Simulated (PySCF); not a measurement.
**isopropenyl methyl ketone (C₅H₈O): runs on many settings**

Which settings matter for isopropenyl methyl ketone (C₅H₈O) (`C=C(C)C(C)=O`)?

Programs: PySCF 2.14.0, with density-fitted response routines of our own. Each step states its level of theory. These are calculated values for one molecule, in the gas phase or a continuum, unless marked as measured. Atoms are numbered from 0 throughout.

## 1. Starting geometry

14 atoms, charge 0, multiplicity 1; geometry from: GFN2-xTB.

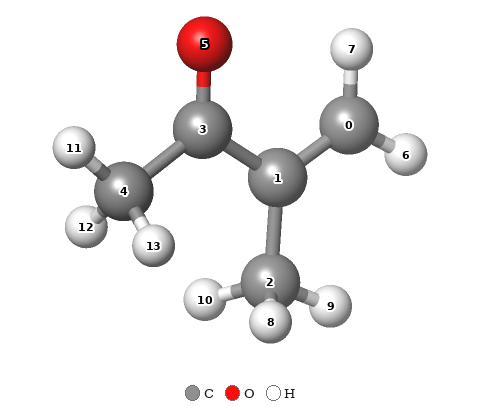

The starting geometry (carbon grey, oxygen red, hydrogen white), atoms numbered.

## 2. NMR shieldings: PBE/6-31G

The job: settings as JSON, then the geometry in Å.

```
{"job": {"kind": "nmr", "xc": "PBE", "basis": "6-31G", "pop": true, "scf": {"level_shift": 0.3}, "grid": 3}, "charge": 0, "multiplicity": 1}
C     -1.633386    -1.178910    -0.106292
C     -0.627715    -0.306041    -0.090640
C     -0.791370     1.114162    -0.535326
C      0.703255    -0.775668     0.391584
C      1.812105     0.246387     0.428324
O      0.886485    -1.920573     0.740165
H     -2.622785    -0.913922    -0.438714
H     -1.477079    -2.192958     0.221598
H     -0.555180     1.803186     0.273547
H     -1.816170     1.292275    -0.850874
H     -0.130017     1.337120    -1.370955
H      2.722934    -0.224401     0.789726
H      1.985413     0.652986    -0.565168
H      1.542831     1.065884     1.090858
```

Level: GIAO PBE/6-31G NMR shielding, non-relativistic, gas phase.

On the command line:

```console
$ OMP_NUM_THREADS=1 python probes_run.py task.json out
```

One launch serves the whole session: the jobs run in the order shown.

Log:

```text
final grid: 163136 points
cycle   1  E = -269.9424194726  dE =  6.847e-01  |g| = 9.013e-01  |ddm| = 3.464e+00
cycle   2  E = -269.7331609072  dE =  2.093e-01  |g| = 1.473e+00  |ddm| = 3.093e+00
cycle   3  E = -270.0677148678  dE = -3.346e-01  |g| = 5.520e-01  |ddm| = 1.068e+00
cycle   4  E = -270.1237531062  dE = -5.604e-02  |g| = 1.839e-01  |ddm| = 6.059e-01
cycle   5  E = -270.1315732346  dE = -7.820e-03  |g| = 4.116e-02  |ddm| = 2.347e-01
cycle   6  E = -270.1321616498  dE = -5.884e-04  |g| = 1.177e-02  |ddm| = 5.136e-02
cycle   7  E = -270.1322348067  dE = -7.316e-05  |g| = 3.585e-03  |ddm| = 1.939e-02
cycle   8  E = -270.1322449647  dE = -1.016e-05  |g| = 2.148e-03  |ddm| = 8.982e-03
cycle   9  E = -270.1322474844  dE = -2.520e-06  |g| = 1.405e-03  |ddm| = 4.166e-03
cycle  10  E = -270.1322482468  dE = -7.624e-07  |g| = 8.890e-04  |ddm| = 2.093e-03
cycle  11  E = -270.1322485236  dE = -2.767e-07  |g| = 5.025e-04  |ddm| = 9.235e-04
cycle  12  E = -270.1322486065  dE = -8.294e-08  |g| = 3.179e-04  |ddm| = 5.233e-04
cycle  13  E = -270.1322486377  dE = -3.118e-08  |g| = 1.850e-04  |ddm| = 2.648e-04
cycle  14  E = -270.1322486488  dE = -1.108e-08  |g| = 1.054e-04  |ddm| = 1.511e-04
cycle  15  E = -270.1322486522  dE = -3.484e-09  |g| = 6.345e-05  |ddm| = 9.013e-05
cycle  16  E = -270.1322486535  dE = -1.230e-09  |g| = 3.866e-05  |ddm| = 5.074e-05
cycle  17  E = -270.1322486539  dE = -4.349e-10  |g| = 2.414e-05  |ddm| = 2.943e-05
level shift removed, Fock matrix diagonalised once more
converged SCF energy = -270.1322486539

GIAO shielding tensors (ppm)
atom      isotropic    diamagn.    paramagn.     s11        s22        s33       span
  0 C       76.598     258.964    -182.366     -8.860     67.671    170.982    179.842
  1 C       61.853     250.663    -188.810    -35.203     63.034    157.727    192.930
  2 C      173.920     251.045     -77.125    161.354    169.221    191.185     29.831
  3 C       10.876     245.585    -234.709    -63.359    -16.994    112.980    176.339
  4 C      167.125     253.535     -86.411    150.832    155.861    194.682     43.850
  5 O     -282.139     394.327    -676.466   -875.660   -331.194    360.437   1236.097
  6 H       27.438      31.539      -4.101     24.943     27.144     30.226      5.283
  7 H       26.198      32.136      -5.938     24.240     24.497     29.856      5.616
  8 H       30.687      31.098      -0.411     27.075     29.939     35.046      7.971
  9 H       30.764      31.088      -0.324     26.682     30.084     35.525      8.843
 10 H       30.692      31.049      -0.358     27.121     29.854     35.100      7.979
 11 H       30.949      30.660       0.289     28.253     28.970     35.624      7.371
 12 H       30.375      30.895      -0.520     26.718     31.041     33.365      6.647
 13 H       30.398      30.854      -0.456     26.838     30.894     33.462      6.624
```

It took 52 s on 1 thread, shared host.

Shifts follow as δ = σ(reference) − σ, with reference shieldings (ppm) from runs at the same level and on the same kind of geometry: ¹H TMS 32.94, ¹³C TMS 197.2, ¹⁷O H2O 316.8. The references are single molecules in the gas phase, so shifts against H2O, NH3, PH3, H3PO4 or CFCl3 are not on the usual liquid scales and can be off by tens of ppm. Atoms listed in one row are averaged.

| atoms | environment | σ (ppm) | δ (ppm) |
| --- | --- | --- | --- |
| C3 | ketone carbonyl carbon | 10.9 | 186.3 |
| C1 | α carbon of a C=C–C=O unit | 61.9 | 135.3 |
| C0 | β carbon of a C=C–C=O unit | 76.6 | 120.6 |
| C4 | methyl carbon α to a carbonyl | 167.1 | 30.0 |
| C2 | allylic methyl carbon | 173.9 | 23.3 |
| H7 | hydrogen on a β carbon of a C=C–C=O unit | 26.20 | 6.74 |
| H6 | hydrogen on a β carbon of a C=C–C=O unit | 27.44 | 5.50 |
| H11, H12, H13 | hydrogen on a methyl carbon α to a carbonyl | 30.57 | 2.36 |
| H8, H9, H10 | hydrogen on an allylic methyl carbon | 30.71 | 2.22 |
| O5 | ketone oxygen | -282.1 | 598.9 |

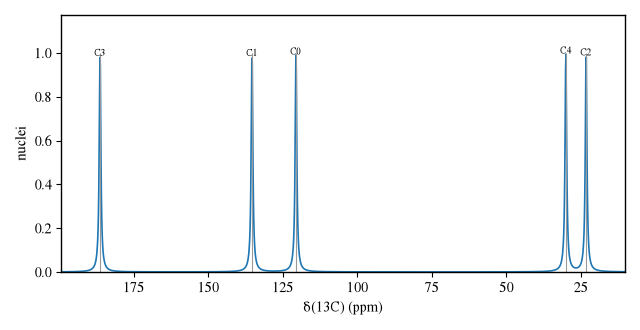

¹³C lines at the computed shifts, without couplings. Lines are broadened to a width of 0.65 ppm (Lorentzian).

Charges from the same density, by scheme (e):

| atoms | Mulliken | IAO | Hirshfeld | ESP fit |
| --- | --- | --- | --- | --- |
| C0 | -0.33 | -0.28 | -0.07 | -0.39 |
| C1 | 0.13 | -0.03 | 0.00 | 0.06 |
| C2 | -0.53 | -0.45 | -0.09 | -0.47 |
| C3 | 0.25 | 0.32 | 0.14 | 0.66 |
| C4 | -0.53 | -0.49 | -0.10 | -0.58 |
| O5 | -0.36 | -0.37 | -0.22 | -0.51 |

ESP fit charges:

C0 -0.39; C1 0.06; C2 -0.47; C3 0.66; C4 -0.58; O5 -0.51; H6 0.18; H7 0.16; H8 0.14; H9 0.15; H10 0.13; H11 0.16; H12 0.16; H13 0.15

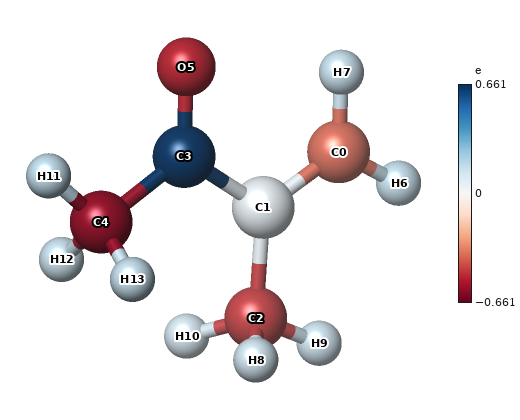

ESP fit charges, as colours on the atoms.

Mayer bond orders: C0–C1 1.85, C1–C2 0.98, C1–C3 0.94, C3–C4 0.92, C3–O5 1.91.

## 3. J couplings: PBE0/pcSseg-0 in dimethylsulfoxide

Same as in step 2 but for these lines:

```diff
@@ -1,2 +1,2 @@
-{"job": {"kind": "nmr", "xc": "PBE", "basis": "6-31G", "pop": true, "scf": {"level_shift": 0.3}, "grid": 3}, "charge": 0, "multiplicity": 1}
+{"job": {"kind": "j", "xc": "PBE0", "basis": "pcSseg-0", "solvent": "dimethylsulfoxide"}, "charge": 0, "multiplicity": 1}
 C     -1.633386    -1.178910    -0.106292
```

Level: PBE0/pcSseg-0 indirect spin-spin coupling, non-relativistic, IEF-PCM dimethylsulfoxide.

Log:

```text
coarse grid: 11480 points
cycle   1  E = -269.5509914492  dE =  7.045e-01  |g| = 7.255e-01  |ddm| = 3.708e+00
cycle   2  E = -269.2882836652  dE =  2.627e-01  |g| = 1.384e+00  |ddm| = 2.521e+00
cycle   3  E = -269.6562794115  dE = -3.680e-01  |g| = 1.120e-01  |ddm| = 1.838e+00
cycle   4  E = -269.6591893576  dE = -2.910e-03  |g| = 3.666e-02  |ddm| = 1.664e-01
cycle   5  E = -269.6594853204  dE = -2.960e-04  |g| = 7.212e-03  |ddm| = 4.587e-02
cycle   6  E = -269.6594974251  dE = -1.210e-05  |g| = 1.801e-03  |ddm| = 8.821e-03
cycle   7  E = -269.6594980266  dE = -6.015e-07  |g| = 3.804e-04  |ddm| = 3.166e-03
final grid: 110224 points
cycle   8  E = -269.6166799792  dE = -3.444e-05  |g| = 6.609e-03  |ddm| = 2.986e-02
cycle   9  E = -269.6166683347  dE =  1.164e-05  |g| = 1.028e-02  |ddm| = 1.749e-02
cycle  10  E = -269.6166896676  dE = -2.133e-05  |g| = 1.733e-03  |ddm| = 1.180e-02
cycle  11  E = -269.6166902326  dE = -5.650e-07  |g| = 1.405e-04  |ddm| = 1.657e-03
cycle  12  E = -269.6166902357  dE = -3.137e-09  |g| = 9.420e-05  |ddm| = 2.732e-04
cycle  13  E = -269.6166902377  dE = -2.062e-09  |g| = 2.842e-05  |ddm| = 1.407e-04
cycle  14  E = -269.6166902380  dE = -2.074e-10  |g| = 3.799e-06  |ddm| = 3.287e-05
converged SCF energy = -269.6166902380

Indirect spin-spin couplings (Hz)
  i      j    bonds     total        FC       PSO       DSO        SD
  0 C    1 C    1    166.895   176.448    -9.765     0.211         -
  0 C    2 C    2     -2.457    -2.038    -0.378    -0.041         -
  0 C    3 C    2     -5.525    -6.356     0.825     0.006         -
  0 C    4 C    3      1.298     1.093     0.287    -0.083         -
  0 C    5 O    3     -8.832    -8.217    -0.617     0.002         -
  0 C    6 H    1    177.254   176.478     0.043     0.733         -
  0 C    7 H    1    172.997   172.104     0.108     0.784         -
  0 C    8 H    3     10.280    10.624     0.031    -0.376         -
  0 C    9 H    3      6.193     6.604    -0.457     0.046         -
  0 C   10 H    3     10.259    10.605     0.030    -0.375         -
  0 C   11 H    4      0.695     0.896     0.160    -0.360         -
  0 C   12 H    4     -0.651    -0.502     0.133    -0.283         -
  0 C   13 H    4     -0.676    -0.530     0.129    -0.275         -
  1 C    2 C    1     90.489    91.341    -1.087     0.235         -
  1 C    3 C    1    111.650   113.496    -2.175     0.329         -
  1 C    4 C    2     21.957    22.006    -0.072     0.023         -
  1 C    5 O    2     -2.409    -2.372    -0.053     0.016         -
  1 C    6 H    2     -8.212    -6.132    -1.698    -0.382         -
  1 C    7 H    2    -10.924    -8.697    -1.905    -0.322         -
  1 C    8 H    2    -14.098   -14.106     0.030    -0.022         -
  1 C    9 H    2     -7.399    -7.021    -0.316    -0.062         -
  1 C   10 H    2    -14.111   -14.118     0.030    -0.023         -
  1 C   11 H    3      4.554     4.779     0.152    -0.376         -
  1 C   12 H    3      0.260     0.283    -0.105     0.082         -
  1 C   13 H    3      0.261     0.279    -0.099     0.081         -
  2 C    3 C    2      3.955     4.009    -0.084     0.030         -
  2 C    4 C    3      0.374     0.367    -0.021     0.028         -
  2 C    5 O    3     -1.379    -1.396    -0.034     0.051         -
  2 C    6 H    3      7.393     7.531    -0.117    -0.020         -
  2 C    7 H    3     10.703    11.072     0.118    -0.487         -
  2 C    8 H    1    134.447   132.122     1.522     0.803         -
  2 C    9 H    1    137.428   135.191     1.460     0.777         -
  2 C   10 H    1    134.522   132.197     1.524     0.802         -
  2 C   11 H    4      1.206     1.356     0.169    -0.319         -
  2 C   12 H    4      0.481     0.358    -0.070     0.192         -
  2 C   13 H    4      0.428     0.317    -0.064     0.176         -
  3 C    4 C    1     85.372    87.172    -2.064     0.264         -
  3 C    5 O    1     28.528     6.528    22.127    -0.127         -
  3 C    6 H    3     11.567    11.756     0.225    -0.413         -
  3 C    7 H    3      8.078     8.235    -0.238     0.081         -
  3 C    8 H    3      3.139     3.223    -0.192     0.108         -
  3 C    9 H    3      9.067     9.281     0.116    -0.329         -
  3 C   10 H    3      3.130     3.202    -0.181     0.108         -
  3 C   11 H    2     -8.924    -8.431    -0.492    -0.002         -
  3 C   12 H    2    -10.477   -10.372    -0.171     0.067         -
  3 C   13 H    2    -10.622   -10.528    -0.165     0.072         -
  4 C    5 O    2     -5.658    -8.155     2.465     0.032         -
  4 C    6 H    4      0.924     1.056     0.199    -0.332         -
  4 C    8 H    4      0.290     0.180    -0.074     0.184         -
  4 C   10 H    4      0.296     0.195    -0.069     0.170         -
  4 C   11 H    1    138.940   136.641     1.513     0.786         -
  4 C   12 H    1    133.324   130.944     1.568     0.812         -
  4 C   13 H    1    132.935   130.548     1.575     0.812         -
  5 O    6 H    4      1.191     1.472    -0.489     0.208         -
  5 O    7 H    4      1.658     1.822     0.008    -0.172         -
  5 O    8 H    4      1.626     1.184     0.269     0.173         -
  5 O   10 H    4      1.599     1.178     0.252     0.169         -
  5 O   11 H    3     -1.249    -2.203     0.958    -0.004         -
  5 O   12 H    3     -4.273    -5.000     0.489     0.238         -
  5 O   13 H    3     -4.297    -5.009     0.477     0.235         -
  6 H    7 H    2     -5.983    -4.276     1.442    -3.149         -
  6 H    8 H    4     -3.349    -2.603     0.392    -1.138         -
  6 H    9 H    4      0.301    -0.451    -0.802     1.554         -
  6 H   10 H    4     -3.358    -2.614     0.390    -1.135         -
  6 H   11 H    5     -0.312     0.489     0.578    -1.378         -
  6 H   12 H    5     -0.472     0.150     0.438    -1.060         -
  6 H   13 H    5     -0.465     0.151     0.431    -1.047         -
  7 H    8 H    4     -3.401    -2.338     0.613    -1.675         -
  7 H    9 H    4     -1.012     0.091     0.529    -1.633         -
  7 H   10 H    4     -3.420    -2.357     0.612    -1.675         -
  7 H   11 H    5     -0.517     0.154     0.445    -1.117         -
  7 H   12 H    5     -0.547     0.144     0.457    -1.147         -
  7 H   13 H    5     -0.524     0.148     0.440    -1.112         -
  8 H    9 H    2    -14.084   -12.799     1.014    -2.299         -
  8 H   10 H    2    -16.947   -15.858     1.083    -2.172         -
  8 H   11 H    5     -0.434     0.160     0.447    -1.041         -
  8 H   12 H    5      0.389     0.209    -0.185     0.364         -
  8 H   13 H    5      1.339     0.075    -0.972     2.237         -
  9 H   10 H    2    -14.094   -12.811     1.017    -2.299         -
  9 H   11 H    5     -0.415     0.452     0.674    -1.540         -
  9 H   12 H    5     -0.364     0.222     0.452    -1.037         -
  9 H   13 H    5     -0.389     0.191     0.447    -1.026         -
 10 H   11 H    5     -0.448     0.139     0.441    -1.028         -
 10 H   12 H    5      1.333     0.062    -0.976     2.247         -
 10 H   13 H    5      0.277     0.187    -0.111     0.200         -
 11 H   12 H    2    -13.631   -12.341     1.065    -2.356         -
 11 H   13 H    2    -13.733   -12.449     1.067    -2.351         -
 12 H   13 H    2    -17.087   -16.049     1.142    -2.180         -
```

Wall time 21 s (1 thread, shared host).

The basis is not made for couplings: without tight functions at the nuclei these values are rough.

A choice of the couplings up to four bonds, sorted by the number of bonds, with means over like pairs; isotopes 13C, 1H, 17O:

| pair | bonds | J (Hz) | Fermi contact (Hz) | dihedral (°) |
| --- | --- | --- | --- | --- |
| C0–H6 | 1 | 177.3 | 176.5 | – |
| C0–H7 | 1 | 173.0 | 172.1 | – |
| C0–C1 | 1 | 166.9 | 176.4 | – |
| C2–H8 | 1 | 135.5 | 133.2 | – |
| C4–H11 | 1 | 135.1 | 132.7 | – |
| C1–C3 | 1 | 111.7 | 113.5 | – |
| C1–C2 | 1 | 90.5 | 91.3 | – |
| C3–C4 | 1 | 85.4 | 87.2 | – |
| C3–O5 | 1 | 28.5 | 6.5 | – |
| C1–C4 | 2 | 22.0 | 22.0 | – |
| H8–H9 | 2 | -15.0 | -13.8 | – |
| H11–H12 | 2 | -14.8 | -13.6 | – |
| C1–H8 | 2 | -11.9 | -11.7 | – |
| C1–H7 | 2 | -10.9 | -8.7 | – |
| C3–H11 | 2 | -10.0 | -9.8 | – |
| C1–H6 | 2 | -8.2 | -6.1 | – |
| H6–H7 | 2 | -6.0 | -4.3 | – |
| C4–O5 | 2 | -5.7 | -8.2 | – |
| C3–H6 | 3 | 11.6 | 11.8 | 180 |
| C2–H7 | 3 | 10.7 | 11.1 | -180 |
| C0–H8 | 3 | 8.9 | 9.3 | – |
| C0–O5 | 3 | -8.8 | -8.2 | 1 |
| C3–H7 | 3 | 8.1 | 8.2 | 0 |
| C2–H6 | 3 | 7.4 | 7.5 | 0 |
| C3–H8 | 3 | 5.1 | 5.2 | – |
| O5–H11 | 3 | -3.3 | -4.1 | – |
| C1–H11 | 3 | 1.7 | 1.8 | – |
| H7–H8 | 4 | -2.6 | -1.5 | – |
| H6–H8 | 4 | -2.1 | -1.9 | – |
| O5–H7 | 4 | 1.7 | 1.8 | – |
| O5–H6 | 4 | 1.2 | 1.5 | – |
| O5–H8 | 4 | 1.1 | 0.8 | – |

The spin-dipole term was not solved, so all couplings lack that part.

The response was solved for the nuclei of C, H alone, so couplings that need other nuclei can be missing.

Quadrupole couplings from the field gradients of the same density:

```csv
atom,isotope,eQq/h (MHz),η
O5,17O,12.7,0.33
```

Joined with the shifts from before (PBE/6-31G, unscaled), the couplings predict the line list below for 600 MHz.

¹H NMR δ 6.74 (dq, J = 6.0, 2.6 Hz, 1H), 5.50 (dq, J = 6.0, 2.1 Hz, 1H), 2.36 (s, 3H), 2.22 (t, J = 2.4 Hz, 3H).

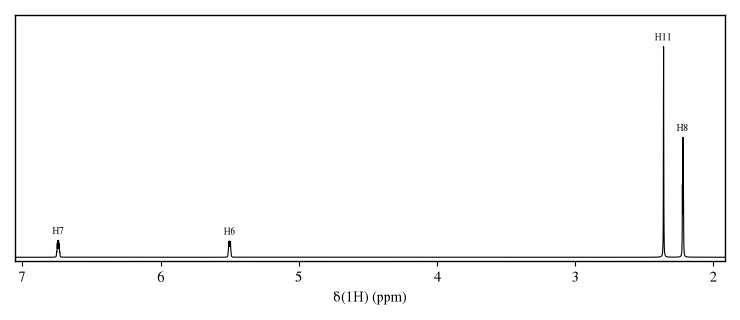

Simulated proton spectrum at 600 MHz, by exact diagonalisation of each spin system; lines 1.2 Hz wide, exchangeable protons uncoupled.

## 4. NMR shieldings: wB97X/pcSseg-1

Same as in step 3 but for these lines:

```diff
@@ -1,2 +1,2 @@
-{"job": {"kind": "j", "xc": "PBE0", "basis": "pcSseg-0", "solvent": "dimethylsulfoxide"}, "charge": 0, "multiplicity": 1}
+{"job": {"kind": "nmr", "xc": "wB97X", "basis": "pcSseg-1", "pop": false, "scf": {"max_cycle": 67}}, "charge": 4, "multiplicity": 1}
 C     -1.633386    -1.178910    -0.106292
```

Level: GIAO wB97X/pcSseg-1 NMR shielding, non-relativistic, gas phase.

Log:

```text
final grid: 110224 points
cycle   1  E = -266.8858106751  dE =  4.441e+00  |g| = 1.448e+00  |ddm| = 3.225e+00
cycle   2  E = -266.3345241765  dE =  5.513e-01  |g| = 2.382e+00  |ddm| = 2.744e+00
cycle   3  E = -267.5034011829  dE = -1.169e+00  |g| = 4.202e-01  |ddm| = 1.538e+00
cycle   4  E = -267.5239586494  dE = -2.056e-02  |g| = 2.700e-01  |ddm| = 3.709e-01
cycle   5  E = -267.5368683344  dE = -1.291e-02  |g| = 1.077e-01  |ddm| = 2.135e-01
cycle   6  E = -267.5401594358  dE = -3.291e-03  |g| = 1.769e-02  |ddm| = 9.256e-02
cycle   7  E = -267.5405454482  dE = -3.860e-04  |g| = 1.133e-02  |ddm| = 3.738e-02
cycle   8  E = -267.5407867334  dE = -2.413e-04  |g| = 6.219e-03  |ddm| = 3.267e-02
cycle   9  E = -267.5409273073  dE = -1.406e-04  |g| = 3.886e-03  |ddm| = 2.925e-02
cycle  10  E = -267.5409895216  dE = -6.221e-05  |g| = 3.198e-03  |ddm| = 1.709e-02
cycle  11  E = -267.5410802346  dE = -9.071e-05  |g| = 2.341e-03  |ddm| = 3.162e-02
cycle  12  E = -267.5411509569  dE = -7.072e-05  |g| = 1.743e-03  |ddm| = 3.601e-02
cycle  13  E = -267.5411812548  dE = -3.030e-05  |g| = 9.860e-04  |ddm| = 2.594e-02
cycle  14  E = -267.5411924519  dE = -1.120e-05  |g| = 8.702e-04  |ddm| = 2.423e-02
cycle  15  E = -267.5411928144  dE = -3.625e-07  |g| = 4.432e-04  |ddm| = 1.571e-03
cycle  16  E = -267.5411930199  dE = -2.055e-07  |g| = 3.293e-04  |ddm| = 2.635e-03
cycle  17  E = -267.5411931054  dE = -8.551e-08  |g| = 8.560e-05  |ddm| = 1.068e-03
cycle  18  E = -267.5411931196  dE = -1.421e-08  |g| = 3.315e-05  |ddm| = 5.689e-04
cycle  19  E = -267.5411931218  dE = -2.255e-09  |g| = 2.420e-05  |ddm| = 1.146e-04
cycle  20  E = -267.5411931224  dE = -5.204e-10  |g| = 1.230e-05  |ddm| = 9.184e-05
converged SCF energy = -267.5411931224

GIAO shielding tensors (ppm)
atom      isotropic    diamagn.    paramagn.     s11        s22        s33       span
  0 C     -227.947     245.026    -472.973   -590.416    -54.386    -39.040    551.376
  1 C     -125.325     273.106    -398.431   -599.511    110.548    112.987    712.498
  2 C     -338.077     255.964    -594.040   -676.982   -197.129   -140.119    536.863
  3 C      -55.147     268.942    -324.089   -335.129   -157.906    327.594    662.722
  4 C    -1941.315     255.269   -2196.585  -5182.823   -935.591    294.469   5477.292
  5 O    -2754.772     389.691   -3144.463  -5884.479  -3545.098   1165.262   7049.741
  6 H       21.321      22.406      -1.085      7.248     25.068     31.646     24.398
  7 H       19.399      23.945      -4.546      2.911     27.250     28.036     25.125
  8 H       19.768      23.386      -3.618      9.129     19.038     31.137     22.008
  9 H       20.751      23.319      -2.568      7.918     26.995     27.341     19.422
 10 H       19.062      23.252      -4.190      8.247     18.310     30.629     22.382
 11 H       24.003      20.182       3.821    -32.039     29.941     74.108    106.147
 12 H      -36.399      25.464     -61.862   -185.732     26.084     50.452    236.184
 13 H      -37.485      25.406     -62.891   -186.855     26.106     48.293    235.148
```

It took 70 s on 1 thread, shared host.

It converged, yet the result is unsound: the charge was changed to 4, at the geometry of the original. Its HOMO lies at -36.39 eV, against -5.30 eV in step 2 (PBE/6-31G), a different level, so the two don't compare directly.

[end of part 1 of 2]
